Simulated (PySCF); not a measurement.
**C$_{2}$H$_{10}$OSi$_{2}$: excited-state calculation**

The run: excited-state calculation of C$_{2}$H$_{10}$OSi$_{2}$. Method and program: TDA wB97X/6-31G, vertical, gas phase, core orbitals frozen in the response (PySCF 2.14.0).

Some settings of this run were made unusual or wrong on purpose. The geometry comes from this level: GFN2-xTB, altered.

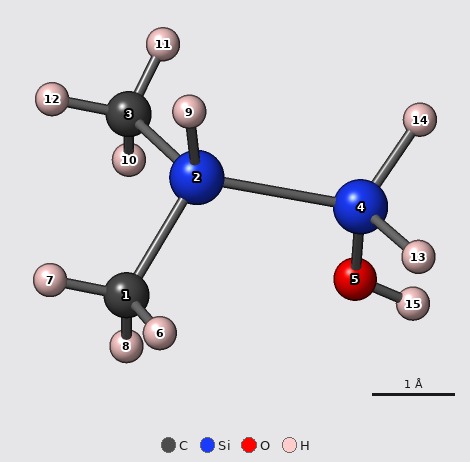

Figure 1. The structure as given in the input (ball-and-stick view, seen at a tilt; atoms are numbered from 1 in the order of the input). Bond lengths as drawn: C–H 0.98 Å, C–Si 1.72 Å, H–O 0.86 Å, H–Si 1.32 to 1.33 Å, O–Si 1.47 Å and Si–Si 2.08 Å.

The input:
```
{"job": {"kind": "uv", "xc": "wB97X", "basis": "6-31G", "nstates": 3, "ntriplets": 2, "tda": true, "scf": {"max_cycle": 77}}, "charge": 0, "multiplicity": 1}
C      1.286158    -0.907950    -0.835450
Si     0.167823     0.363526    -0.554034
C      0.877470     1.434532     0.584936
Si    -1.691929    -0.329758     0.057391
O     -1.396118    -1.035187     1.312938
H      0.951704    -1.529097    -1.512142
H      2.149433    -0.569748    -1.146649
H      1.446583    -1.421540    -0.018850
H      0.047763     1.035904    -1.698135
H      1.022201     0.988056     1.443117
H      0.301353     2.207341     0.748864
H      1.742569     1.771112     0.276422
H     -2.296768    -1.177171    -0.761996
H     -2.604999     0.597194     0.307604
H     -2.007217    -1.420023     1.776262
```

The first line tells a small driver script what to run in PySCF; the rest is the geometry in Å.

Run on 1 CPU thread, shared host.

Launch command:
```bash
OMP_NUM_THREADS=1 python <driver script> task.json out
```

What the program printed:
```
final grid: 111200 points
cycle   1  E = -735.9315544184  dE =  2.134e+00  |g| = 7.578e-01  |ddm| = 3.380e+00
cycle   2  E = -735.9604729353  dE = -2.892e-02  |g| = 7.012e-01  |ddm| = 1.298e+00
cycle   3  E = -736.0495128457  dE = -8.904e-02  |g| = 5.310e-02  |ddm| = 6.461e-01
cycle   4  E = -736.0501318072  dE = -6.190e-04  |g| = 2.208e-02  |ddm| = 7.796e-02
cycle   5  E = -736.0502592926  dE = -1.275e-04  |g| = 1.723e-03  |ddm| = 2.627e-02
cycle   6  E = -736.0502613251  dE = -2.033e-06  |g| = 3.759e-04  |ddm| = 6.673e-03
cycle   7  E = -736.0502614522  dE = -1.271e-07  |g| = 1.099e-04  |ddm| = 1.548e-03
cycle   8  E = -736.0502614662  dE = -1.401e-08  |g| = 2.280e-05  |ddm| = 5.615e-04
cycle   9  E = -736.0502614669  dE = -6.996e-10  |g| = 4.976e-06  |ddm| = 1.344e-04
converged SCF energy = -736.0502614669

Static polarisability (au): isotropic 53.291, principal 47.188 51.654 61.032

Singlet excitations
state   eV       nm        f      main configurations
  1   7.4631    166.1   0.03834   H->L 0.95
  2   7.7798    159.4   0.00002   H-1->L 0.91
  3   8.7925    141.0   0.03333   H->L+1 0.92

Triplet excitations (Tamm-Dancoff, eV): 7.0012 7.5120
```

Outcome:

- outcome: converged
- total energy: −736.050261 hartree
- HOMO: −9.90 eV
- LUMO: 2.85 eV
- dipole moment: 0.94 D
- mean polarisability: 53.29 a.u.
- lowest singlet excitation: 7.46 eV
- wall time: 7.3 s
- peak memory: 0.51 GiB

Some settings of this run were drawn to be unusual or wrong. It converged; results that depend on the unusual settings are not reference values.

Hardware used: one thread of Intel Xeon Platinum 8175M. The machine was shared with other jobs.
